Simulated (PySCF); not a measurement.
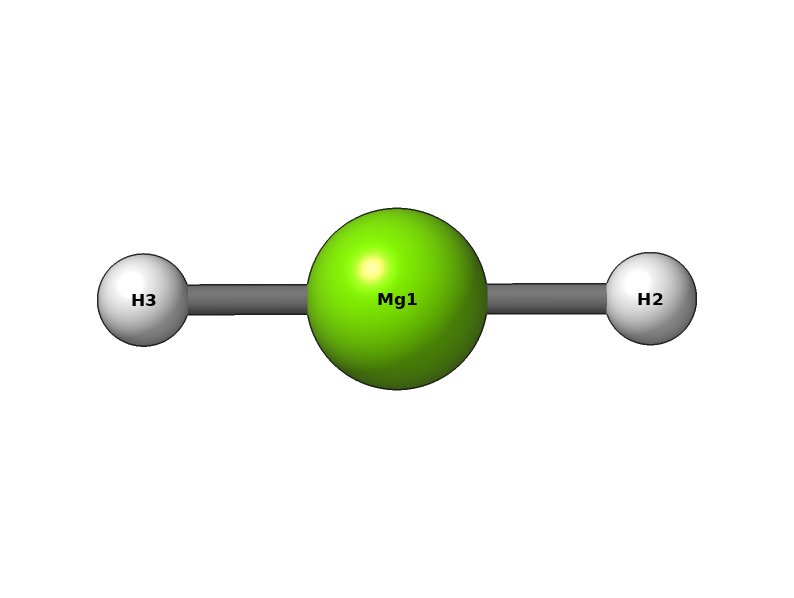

The computed structure is the end point of a GFN2-xTB optimisation. No frequency run is at hand to confirm it as a minimum. Properties computed with delta-SCF UKS SCAN, pcX-2 on the ionised atom, pcseg-1 elsewhere, spin-free X2C (PySCF 2.14.0).

Give the core-electron binding energies (to vacuum) of Mg1 1s.

```tsv
atom	level	binding energy (eV)
Mg1	1s	1311.2
```

The geometry is semi-empirical. Around Mg such bond lengths and angles can be off by a tenth of an ångström or more and by several degrees, and values that hang on the shape move with them.

Timing: the PySCF run behind this (3 atoms in its input) took 0.6 s of wall time on one thread (processor not recorded).
